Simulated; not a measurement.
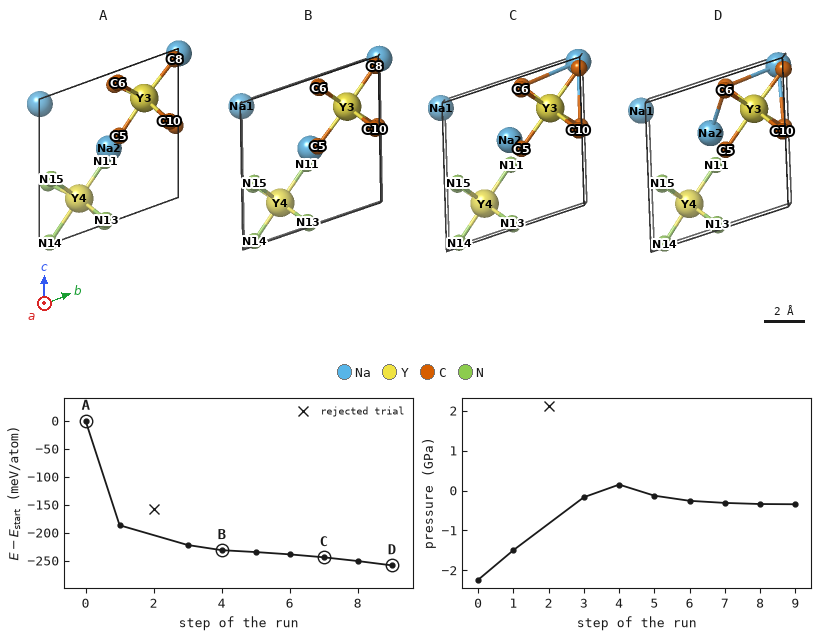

Frames of a relaxation of crystalline NaYC₃N₃ (a generated structure, set up in P1) (coarse preliminary run), marked on the history of the run. A ball-and-stick model of the cell of the calculation, reduced to other axes (origin shifted), seen along the a axis. Lengths and directions refer to the drawn axes.

Computed with DFT PBE, scalar-relativistic, plane waves, PAW. (plane-wave cutoff 420 eV; k-point mesh 4 × 4 × 4; occupations gaussian; smearing width 0.2 eV; no spin polarisation; cell and atoms relaxed; force threshold 0.025 eV/Å; at most 60 steps)

Describe the path.

The run was cut off at its time limit before the relaxation converged, so the last structure is only a point on the way. Over 8 accepted moves (9 points after the start) the energy falls by 258 meV per atom. The largest force component goes from 11 to 0.53 eV/Å. The pressure goes from −2.24 to −0.34 GPa. The line search rejected the trial step at point 2 of the run. A Na atom moves most relative to the cell: 1.08 Å roughly along [0 −1 2]. Largest moves by element: Na 1.08 Å, C 0.38 Å, Y 0.25 Å, N 0.20 Å. The volume changes by −0.6 %, with a 8.328 → 8.098 Å (−2.8 %), b 8.487 → 8.182 Å (−3.6 %), c 8.518 → 8.397 Å (−1.4 %), α 60.1° → 64.5°, β 61.0° → 64.3°, γ 60.8° → 63.7°. Some distances before and after: C–Na 4.011 → 3.177 Å, C–Na 4.152 → 3.345 Å, C–Na 4.283 → 3.571 Å, C–Na 4.387 → 3.765 Å. Among the angles between lasting bonds that change: Y–N–C 153.2° → 177.9°, Y–C–N 154.9° → 174.5°, Y–C–N 153.7° → 172.8°. The space group stays P1 (No. 1). Cost: 8.1 min on 1 thread of Intel(R) Xeon(R) 6975P-C (Granite Rapids), with other jobs on the host, peak memory 1.1 GiB. From step 0 to 4: a C atom moves most (0.33 Å), volume −0.3 %, energy −231 meV per atom. From step 4 to 7: a Na atom moves most (0.50 Å), volume +0.1 %, energy −12.7 meV per atom. From step 7 to 9: a Na atom moves most (0.40 Å), volume −0.4 %, energy −14.4 meV per atom.
